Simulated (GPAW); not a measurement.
**Settings that the conductance of a C chain with an O atom bridging one bond needs**

Wanted: a convergence study of zero-bias transport through a C chain with an O atom bridging one bond, with run times.

Method: GPAW LCAO, PAW setups; Landauer transmission from Green's functions with principal layers (ASE), zero bias, in GPAW 26.7.0.

### 1. Set-up

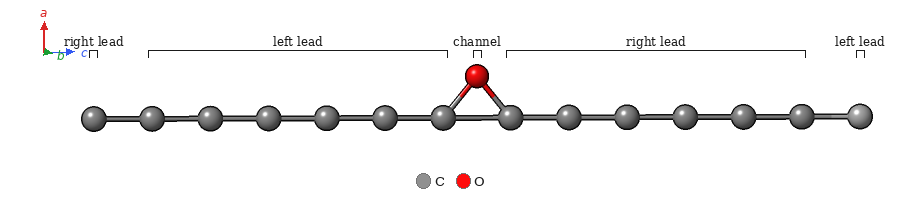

The starting structure, seen from the side, with the c axis across the page (carbon grey, oxygen red). Some periodic images of atoms are drawn too.

The cell holds 13 atoms: 12 C and 1 O. Its edges and angles: a = 9.000 Å, b = 9.000 Å, c = 15.560 Å, α = 90.0°, β = 90.0°, γ = 90.0°. Regions: left lead, 6 atoms (6 C); channel, 1 atom (1 O); right lead, 6 atoms (6 C). Vacuum lies along a and b. The structure is stacked along c, and the current runs across the ab planes.

### 2. The reference run

All settings start at ordinary values; they are then varied in turn, with meshes following the cell where its length changes.

run.py reads:

```python
import json
import numpy as np
from ase import Atoms
from ase.transport.calculators import TransportCalculator
from gpaw import GPAW, FermiDirac
from gpaw.lcao.tools import get_lcao_hamiltonian
from scipy.linalg import eigh

# The junction with lead layers at both ends, along the third cell vector
device = Atoms(
    ['C', 'C', 'C', 'C', 'C', 'C', 'O', 'C', 'C', 'C', 'C', 'C', 'C'],
    positions=[
        [4.50000, 4.50000, 0.64000],
        [4.50000, 4.50000, 1.92000],
        [4.50000, 4.50000, 3.20000],
        [4.50000, 4.50000, 4.48000],
        [4.50000, 4.50000, 5.76000],
        [4.50000, 4.50000, 7.04000],
        [5.40613, 4.50000, 7.78000],
        [4.50000, 4.50000, 8.52000],
        [4.50000, 4.50000, 9.80000],
        [4.50000, 4.50000, 11.08000],
        [4.50000, 4.50000, 12.36000],
        [4.50000, 4.50000, 13.64000],
        [4.50000, 4.50000, 14.92000]],
    cell=[[9.0, 0.0, 0.0], [0.0, 9.0, 0.0], [0.0, 0.0, 15.56]],
    pbc=True)

# One principal layer of the lead: the first 4 atoms of the device
lead = Atoms(
    ['C', 'C', 'C', 'C'],
    positions=[
        [4.50000, 4.50000, 0.64000],
        [4.50000, 4.50000, 1.92000],
        [4.50000, 4.50000, 3.20000],
        [4.50000, 4.50000, 4.48000]],
    cell=[[9.0, 0.0, 0.0], [0.0, 9.0, 0.0], [0.0, 0.0, 5.12]],
    pbc=True)

settings = dict(mode='lcao', basis='dzp', xc='PBE', h=0.18,
                occupations=FermiDirac(0.1), maxiter=250,
                mixer=dict(beta=0.1, nmaxold=8, weight=100.0),
                convergence=dict(density=0.0001))
energies = np.arange(-2, 2 + 1e-9, 0.05)
eta = 0.0001
n1, n2 = 1, 1
# k and -k transmit alike, so half of the mesh across the current serves
mesh = [(i, j) for i in range(n1) for j in range(n2) if (i, j) <= (-i % n1, -j % n2)]
weights = np.array([1 if (i, j) == (-i % n1, -j % n2) else 2 for i, j in mesh]) / (n1 * n2)

# [... helper functions left out ...]
fermi_lead = ground_state(lead, (1, 1, 22), 'lead.txt')
fermi_device = ground_state(device, (1, 1, 5), 'device.txt')
# [... loop over the mesh left out, but for ...]
        # Shift the lead onto the potential of the device's first layer
        shift = ((H[:, 0, 0] - H0[:, 0, 0]) / S0[0, 0]).real.mean()
# [...]
kT = 8.617333e-5 * 200
bias = [0.1, 0.2, 0.5, 1.0, 1.5, 2.0]
# [... integrals and printing left out ...]
```

The run is started by

```
OMP_NUM_THREADS=1 OPENBLAS_NUM_THREADS=1 python run.py
```

The log of the run:

```text
basis functions: device 169, principal layer 52
Fermi level: lead -4.2220 eV, device -3.7966 eV; lead shifted by -0.0452 eV
largest coupling past the next layer 1.00e-04 eV, largest misfit of the first layer 0.140 eV
  E-E_F (eV)   T (one spin)  [channel counts left out]
    -2.000    6.5847e-01
    -1.950    6.5575e-01
    -1.900    6.5295e-01
    -1.850    6.5004e-01
    -1.800    6.4701e-01
    -1.750    6.4386e-01
    -1.700    6.4058e-01
    -1.650    6.3715e-01
    -1.600    6.3357e-01
    -1.550    6.2983e-01
    -1.500    6.2592e-01
    -1.450    6.2183e-01
    -1.400    6.1756e-01
    -1.350    6.1310e-01
    -1.300    6.0845e-01
    -1.250    6.0361e-01
[...]
1.650    3.9906e-01
     1.700    4.0445e-01
     1.750    4.1024e-01
     1.800    4.1643e-01
     1.850    4.2301e-01
     1.900    4.2999e-01
     1.950    4.3735e-01
     2.000    4.4509e-01
conductance at 200 K: 0.44067 G0 a cell; thermopower 1.439 uV/K
current from the zero-bias T(E) at 0.1 V: 3.4146 uA
current from the zero-bias T(E) at 0.2 V: 6.8305 uA
current from the zero-bias T(E) at 0.5 V: 17.099 uA
current from the zero-bias T(E) at 1.0 V: 34.358 uA
current from the zero-bias T(E) at 1.5 V: 51.926 uA
current from the zero-bias T(E) at 2.0 V: 69.934 uA
```

It took 24 s on 1 thread of Arm Neoverse V2, shared host; peak memory 0.75 GiB.

This step gave:

| Item | Value |
| --- | --- |
| conductance | 0.4407 G₀ |
| largest coupling past the next principal layer | 1.00e-4 eV |
| largest misfit of the first principal layer | 0.1403 eV |
| shift that aligns the lead | -0.04518 eV |
| basis functions of the junction | 169 |
| basis functions of a principal layer | 52 |
| transmission at the Fermi level (one spin) | 0.4406 |

One spin. Transmission, zone mean against energy, zero at the Fermi level:

```csv
energy (eV),"transmission, zone mean"
-2.000,0.658
-1.500,0.626
-1.000,0.576
-0.500,0.510
0.000,0.441
0.500,0.387
1.000,0.367
1.500,0.385
2.000,0.445
```

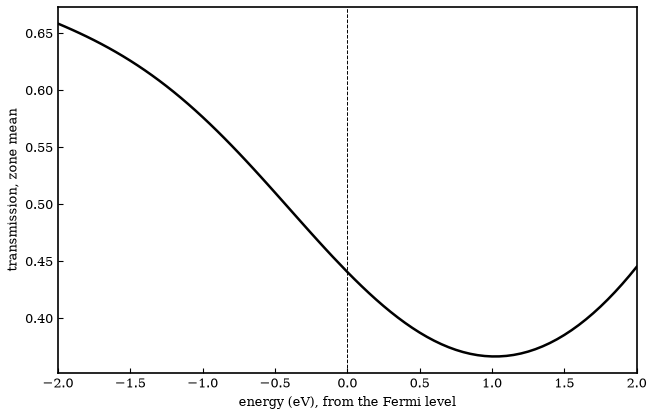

Transmission, zone mean against energy.

Not self-consistent under bias; the bias window is split evenly. The current through one cell, from the zero-bias transmission by bias:

```csv
bias (V),"current through one cell, from the zero-bias transmission (μA)"
0.100,3.41
0.200,6.83
0.500,17.1
1.000,34.4
1.500,51.9
2.000,69.9
```

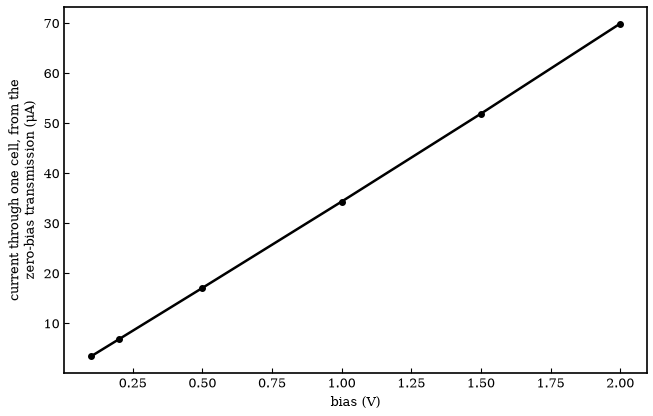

Current through one cell, from the zero-bias transmission, plotted against bias.

Couplings past the next layer reach 1.0e-4 eV, small enough to drop; the matrix elements of the cell's first layer differ from the bulk lead's by up to 0.14 eV. That layer keeps its own values in the calculation, and only beyond it is the lead taken as perfect. The Fermi levels of lead and junction count from different zeros of potential, one for each periodic cell; with both set to zero, the small remaining shift is what aligns them. By hand: G = 0.4407 × 77.48 μS = 34.1 μS, a resistance of 29.3 kΩ; at 0.1 V a linear junction would pass 3.41 μA, and the integral over the bias window gives 3.41 μA.

### 3. Varying the lead periods between scatterer and principal layer, 9 atoms: buffer = 0

Lead periods next to the scatterer let its potential die away before the semi-infinite lead is joined.

System of this step: C chain with an O atom bridging one bond. The cell holds 9 atoms: 8 C and 1 O. Cell: a = 9.000 Å, b = 9.000 Å, c = 10.440 Å, α = 90.0°, β = 90.0°, γ = 90.0°. Regions: left lead, 4 atoms (4 C); channel, 1 atom (1 O); right lead, 4 atoms (4 C). Vacuum lies along a and b. The structure is stacked along c, and the current runs across the ab planes.

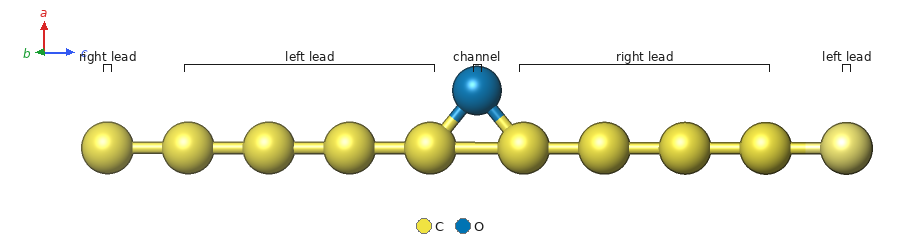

The cell of this step (carbon yellow, oxygen blue). Some periodic images of atoms are drawn too.

run.py, as its differences from that of step 2:

```diff
@@ -10,3 +10,3 @@
 device = Atoms(
-    ['C', 'C', 'C', 'C', 'C', 'C', 'O', 'C', 'C', 'C', 'C', 'C', 'C'],
+    ['C', 'C', 'C', 'C', 'O', 'C', 'C', 'C', 'C'],
     positions=[
@@ -16,12 +16,8 @@
         [4.50000, 4.50000, 4.48000],
-        [4.50000, 4.50000, 5.76000],
-        [4.50000, 4.50000, 7.04000],
-        [5.40613, 4.50000, 7.78000],
+        [5.40613, 4.50000, 5.22000],
+        [4.50000, 4.50000, 5.96000],
+        [4.50000, 4.50000, 7.24000],
         [4.50000, 4.50000, 8.52000],
-        [4.50000, 4.50000, 9.80000],
-        [4.50000, 4.50000, 11.08000],
-        [4.50000, 4.50000, 12.36000],
-        [4.50000, 4.50000, 13.64000],
-        [4.50000, 4.50000, 14.92000]],
-    cell=[[9.0, 0.0, 0.0], [0.0, 9.0, 0.0], [0.0, 0.0, 15.56]],
+        [4.50000, 4.50000, 9.80000]],
+    cell=[[9.0, 0.0, 0.0], [0.0, 9.0, 0.0], [0.0, 0.0, 10.44]],
     pbc=True)
@@ -52,3 +48,3 @@
 fermi_lead = ground_state(lead, (1, 1, 22), 'lead.txt')
-fermi_device = ground_state(device, (1, 1, 5), 'device.txt')
+fermi_device = ground_state(device, (1, 1, 7), 'device.txt')
 # [... loop over the mesh left out, but for ...]
```

The log of the run:

```text
basis functions: device 117, principal layer 52
Fermi level: lead -4.2220 eV, device -3.5785 eV; lead shifted by -0.1165 eV
largest coupling past the next layer 1.00e-04 eV, largest misfit of the first layer 7.993 eV
  E-E_F (eV)   T (one spin)  [channel counts left out]
    -2.000    6.7438e-01
    -1.950    6.7122e-01
    -1.900    6.6789e-01
    -1.850    6.6439e-01
    -1.800    6.6072e-01
    -1.750    6.5688e-01
    -1.700    6.5286e-01
    -1.650    6.4866e-01
    -1.600    6.4429e-01
    -1.550    6.3974e-01
    -1.500    6.3501e-01
    -1.450    6.3011e-01
    -1.400    6.2503e-01
    -1.350    6.1978e-01
    -1.300    6.1436e-01
    -1.250    6.0878e-01
[...]
1.650    3.9265e-01
     1.700    3.9794e-01
     1.750    4.0365e-01
     1.800    4.0978e-01
     1.850    4.1633e-01
     1.900    4.2329e-01
     1.950    4.3066e-01
     2.000    4.3844e-01
conductance at 200 K: 0.4409 G0 a cell; thermopower 1.423 uV/K
current from the zero-bias T(E) at 0.1 V: 3.4163 uA
current from the zero-bias T(E) at 0.2 V: 6.8337 uA
current from the zero-bias T(E) at 0.5 V: 17.105 uA
current from the zero-bias T(E) at 1.0 V: 34.357 uA
current from the zero-bias T(E) at 1.5 V: 51.901 uA
current from the zero-bias T(E) at 2.0 V: 69.88 uA
```

It took 19 s on 1 thread; peak memory 0.58 GiB.

This step gave:

```
conductance                                 : 0.4409 G₀
largest misfit of the first principal layer : 7.993 eV
shift that aligns the lead                  : -0.1165 eV
basis functions of the junction             : 117
transmission at the Fermi level (one spin)  : 0.4409
```

One spin. Transmission, zone mean against energy, zero at the Fermi level:

```csv
energy (eV),"transmission, zone mean"
-2.000,0.674
-1.800,0.661
-1.600,0.644
-1.400,0.625
-1.200,0.603
-1.000,0.579
-0.800,0.552
-0.600,0.524
-0.400,0.496
-0.200,0.468
0.000,0.441
0.200,0.417
0.400,0.396
0.600,0.379
0.800,0.368
1.000,0.363
1.200,0.364
1.400,0.373
1.600,0.388
1.800,0.410
2.000,0.438
```

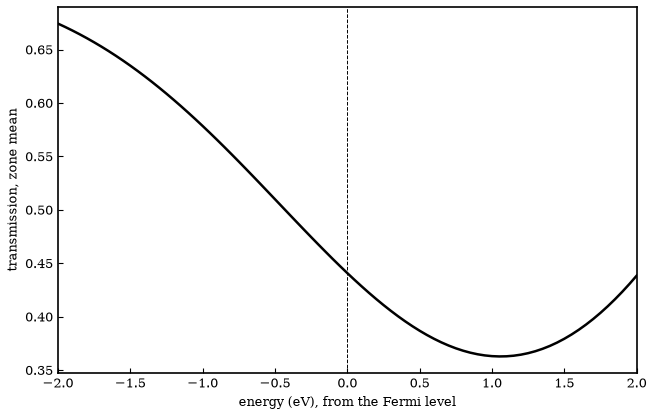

Transmission, zone mean, plotted against energy.

Not self-consistent under bias; the bias window is split evenly. Table of current through one cell, from the zero-bias transmission by bias:

```csv
bias (V),"current through one cell, from the zero-bias transmission (μA)"
0.100,3.42
0.200,6.83
0.500,17.1
1.000,34.4
1.500,51.9
2.000,69.9
```

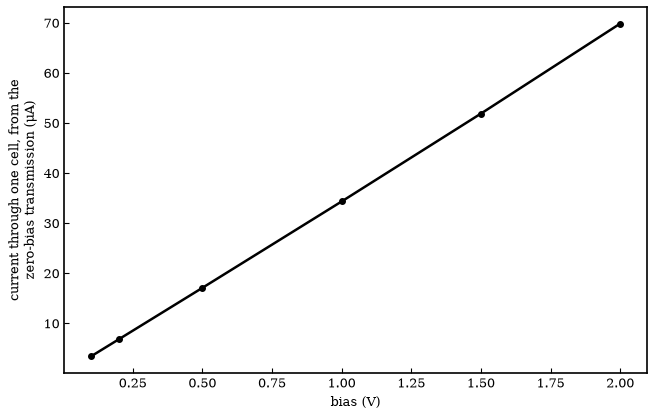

Current through one cell, from the zero-bias transmission against bias.

The conductance equals that of the base run to 0.2 %. Couplings past the next layer reach 1.0e-4 eV, small enough to drop; the matrix elements of the cell's first layer differ from the bulk lead's by up to 8.0 eV. That layer keeps its own values in the calculation, and only beyond it is the lead taken as perfect.

### 4. Lead periods between scatterer and principal layer, 11 atoms: buffer = 1

System of this step: C chain with an O atom bridging one bond. The cell holds 11 atoms: 10 C and 1 O. Its edges and angles: a = 9.000 Å, b = 9.000 Å, c = 13.000 Å, α = 90.0°, β = 90.0°, γ = 90.0°. Regions: left lead, 5 atoms (5 C); channel, 1 atom (1 O); right lead, 5 atoms (5 C). Vacuum lies along a and b. The structure is stacked along c, and the current runs across the ab planes.

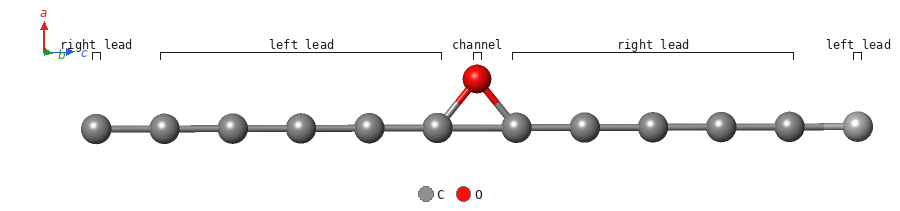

The cell of this step (carbon grey, oxygen red). Some periodic images of atoms are drawn too.

run.py, as its differences from that of step 3:

```diff
@@ -10,3 +10,3 @@
 device = Atoms(
-    ['C', 'C', 'C', 'C', 'O', 'C', 'C', 'C', 'C'],
+    ['C', 'C', 'C', 'C', 'C', 'O', 'C', 'C', 'C', 'C', 'C'],
     positions=[
@@ -16,8 +16,10 @@
         [4.50000, 4.50000, 4.48000],
-        [5.40613, 4.50000, 5.22000],
-        [4.50000, 4.50000, 5.96000],
+        [4.50000, 4.50000, 5.76000],
+        [5.40613, 4.50000, 6.50000],
         [4.50000, 4.50000, 7.24000],
         [4.50000, 4.50000, 8.52000],
-        [4.50000, 4.50000, 9.80000]],
-    cell=[[9.0, 0.0, 0.0], [0.0, 9.0, 0.0], [0.0, 0.0, 10.44]],
+        [4.50000, 4.50000, 9.80000],
+        [4.50000, 4.50000, 11.08000],
+        [4.50000, 4.50000, 12.36000]],
+    cell=[[9.0, 0.0, 0.0], [0.0, 9.0, 0.0], [0.0, 0.0, 13.0]],
     pbc=True)
@@ -48,3 +50,3 @@
 fermi_lead = ground_state(lead, (1, 1, 22), 'lead.txt')
-fermi_device = ground_state(device, (1, 1, 7), 'device.txt')
+fermi_device = ground_state(device, (1, 1, 6), 'device.txt')
 # [... loop over the mesh left out, but for ...]
```

The log of the run:

```text
basis functions: device 143, principal layer 52
Fermi level: lead -4.2220 eV, device -3.7082 eV; lead shifted by -0.0810 eV
largest coupling past the next layer 1.00e-04 eV, largest misfit of the first layer 0.503 eV
  E-E_F (eV)   T (one spin)  [channel counts left out]
    -2.000    6.7280e-01
    -1.950    6.6929e-01
    -1.900    6.6560e-01
    -1.850    6.6172e-01
    -1.800    6.5766e-01
    -1.750    6.5342e-01
    -1.700    6.4900e-01
    -1.650    6.4440e-01
    -1.600    6.3962e-01
    -1.550    6.3467e-01
    -1.500    6.2955e-01
    -1.450    6.2427e-01
    -1.400    6.1882e-01
    -1.350    6.1322e-01
    -1.300    6.0747e-01
    -1.250    6.0157e-01
[...]
1.650    4.0426e-01
     1.700    4.0949e-01
     1.750    4.1509e-01
     1.800    4.2106e-01
     1.850    4.2741e-01
     1.900    4.3412e-01
     1.950    4.4118e-01
     2.000    4.4861e-01
conductance at 200 K: 0.43725 G0 a cell; thermopower 1.309 uV/K
current from the zero-bias T(E) at 0.1 V: 3.388 uA
current from the zero-bias T(E) at 0.2 V: 6.7773 uA
current from the zero-bias T(E) at 0.5 V: 16.967 uA
current from the zero-bias T(E) at 1.0 V: 34.101 uA
current from the zero-bias T(E) at 1.5 V: 51.567 uA
current from the zero-bias T(E) at 2.0 V: 69.519 uA
```

It took 22 s on 1 thread; peak memory 0.66 GiB.

Numbers from this step:

```
conductance                                 : 0.4372 G₀
largest misfit of the first principal layer : 0.5032 eV
shift that aligns the lead                  : -0.08100 eV
basis functions of the junction             : 143
transmission at the Fermi level (one spin)  : 0.4372
```

One spin. Transmission, zone mean against energy, zero at the Fermi level:

```csv
energy (eV),"transmission, zone mean"
-2.000,0.673
-1.500,0.630
-1.000,0.570
-0.500,0.502
0.000,0.437
0.500,0.390
1.000,0.372
1.500,0.391
2.000,0.449
```

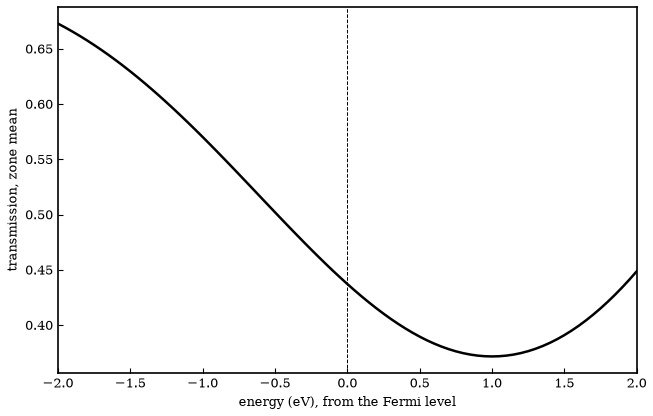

Transmission, zone mean against energy.

Not self-consistent under bias; the bias window is split evenly. The current through one cell, from the zero-bias transmission by bias:

```csv
bias (V),"current through one cell, from the zero-bias transmission (μA)"
0.100,3.39
0.200,6.78
0.500,17.0
1.000,34.1
1.500,51.6
2.000,69.5
```

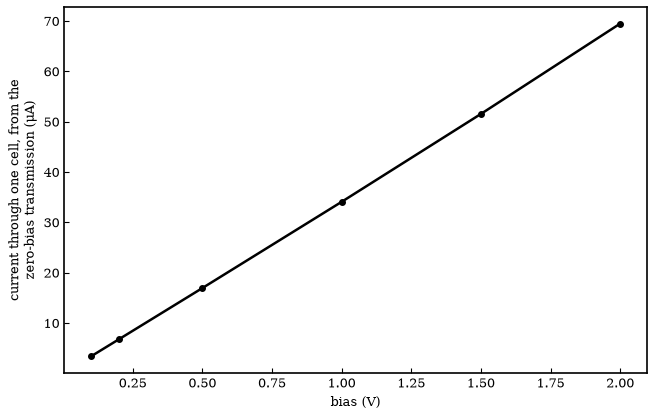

Current through one cell, from the zero-bias transmission against bias.

The conductance, 0.437 G₀, lies 0.8 % below that of the base run. Couplings past the next layer reach 1.0e-4 eV, small enough to drop; the matrix elements of the cell's first layer differ from the bulk lead's by up to 0.50 eV. That layer keeps its own values in the calculation, and only beyond it is the lead taken as perfect.

(Part 1 of 4 ends here.)

[Logs are printed without paths, hosts, clocks, repeated set-up lines and the standing remarks that a program may print on its own settings, such as how far it seeks lower states.]

[Hosts, paths, dates, database ids (printed as entryN), source tags and the programs' standing remarks are cut or masked in the printed files.]
